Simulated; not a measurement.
# BaO: infrared and Raman lines

BaO, cubic, space group F4̄3m (No. 216); a = 5.861 Å. The modes were computed with PBEsol by linear response (a plane-wave cutoff of 420 eV and 8 × 8 × 8 k-points), at the computed lattice constants. Each line is drawn with a width of 10 cm⁻¹, chosen for the plot; the lines are those of transverse modes, and the longitudinal ones of polar modes lie higher.

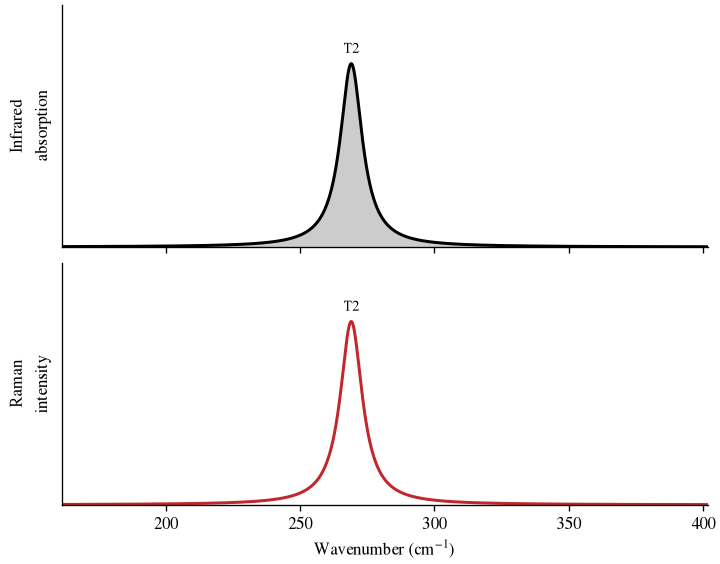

With two atoms in the primitive cell there are 3 optical modes. The two transverse ones lie at 269.1 cm⁻¹; the longitudinal one is lifted by its electric field. The crystal lacks a centre of inversion, which lets a mode appear in both spectra: 269 cm⁻¹. The vibrations raise the dielectric constant from 3.88 (electrons alone) to 9.50. By the Lyddane–Sachs–Teller relation the longitudinal partner of the single infrared mode then lies at 421 cm⁻¹.

This is a hypothetical crystal: its structure was drawn up for calculations, not measured.

The run (DFPT phonons and Raman tensors, PBEsol, BaO, 2 atoms, k-mesh 8×8×8, cutoff 420 eV) took 31 s on 4 threads of AMD EPYC 9R14 (Zen 4), shared host.
